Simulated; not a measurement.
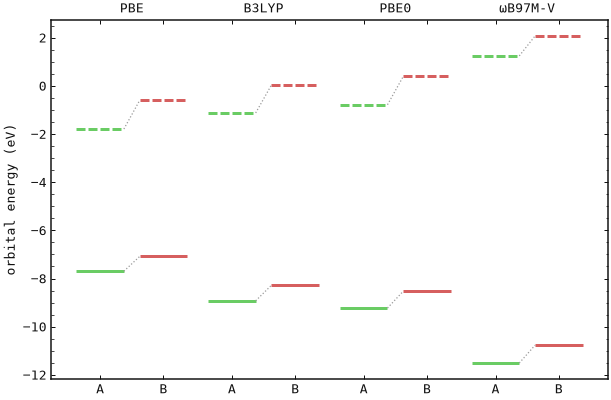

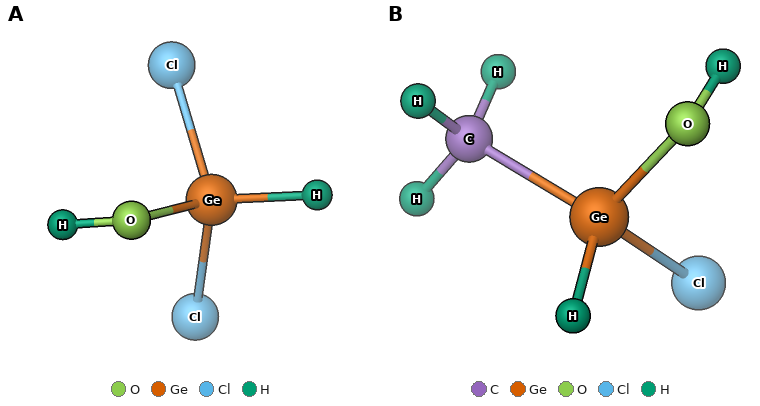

One change: A, GeH₂OCl₂ (SMILES [OH][GeH]([Cl])[Cl]), becomes B, CH₅ClGeO (SMILES [CH3][Ge@H]([OH])[Cl]). Cl on Ge is replaced by CH₃. HOMO (solid) and LUMO (dashed) computed in def2-TZVPP at PBE0-D4/def2-TZVP geometries, both minima by their frequencies, gas phase. Empty levels above zero depend strongly on the basis.

Question: What does the change do to HOMO and LUMO?

Answer: PBE: the HOMO rises by 0.61 eV, the LUMO rises by 1.19 eV, and the separation goes from 5.90 to 6.48 eV. B3LYP: the HOMO rises by 0.65 eV, the LUMO rises by 1.16 eV, and the separation goes from 7.80 to 8.32 eV. PBE0: the HOMO rises by 0.70 eV, the LUMO rises by 1.18 eV, and the separation goes from 8.44 to 8.92 eV. ωB97M-V: the HOMO rises by 0.74 eV, the LUMO rises by 0.83 eV, and the separation goes from 12.75 to 12.84 eV.

Question: Do the functionals agree on the effect?

Answer: They agree on the direction for both levels; the HOMO shift lies between 0.61 and 0.74 eV and the LUMO shift between 0.83 and 1.19 eV, while the separations themselves differ by up to 6.9 eV between functionals.
